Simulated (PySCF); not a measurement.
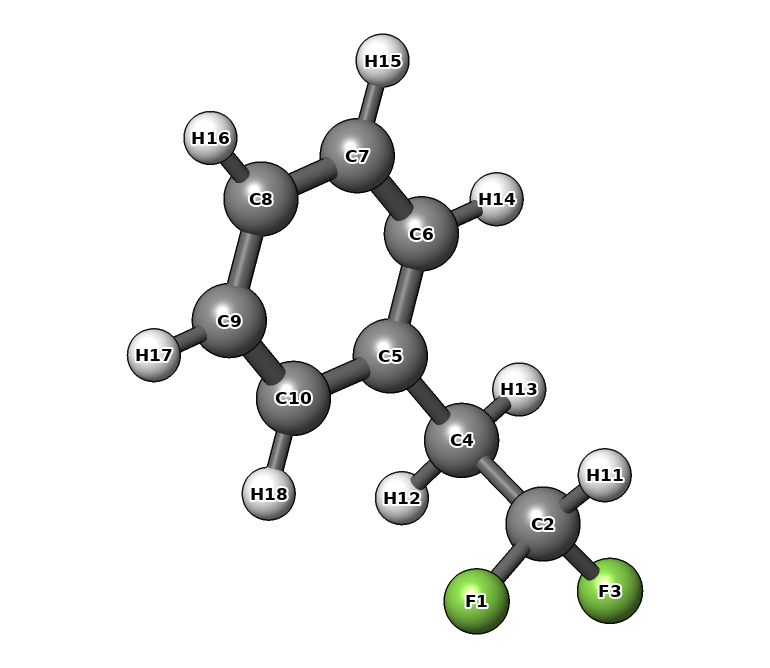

The thickness of each stick grows with its Mayer bond order. The computed structure is the end point of a PBE0-D3(BJ)/def2-SVP optimisation. No frequency run is at hand to confirm it as a minimum. Computed with PBE0/pcSseg-1 (PySCF 2.14.0).

List the Mayer bond orders of F1–C2, C2–F3, C2–C4, C4–C5, C5–C6, C5–C10, C6–C7, C7–C8, C8–C9, C9–C10 (bonds between heavy atoms, one of each equivalent set).

```csv
bond,Mayer order,length (Å)
F1–C2,0.95,1.354
C2–F3,0.95,1.353
C2–C4,1.00,1.512
C4–C5,1.05,1.504
C5–C6,1.40,1.399
C5–C10,1.39,1.400
C6–C7,1.44,1.394
C7–C8,1.44,1.393
C8–C9,1.42,1.395
C9–C10,1.44,1.392
```

The PBE0/pcSseg-1 NMR shielding run behind this (18 atoms in its input) took 39 s of wall time on one thread (processor not recorded).
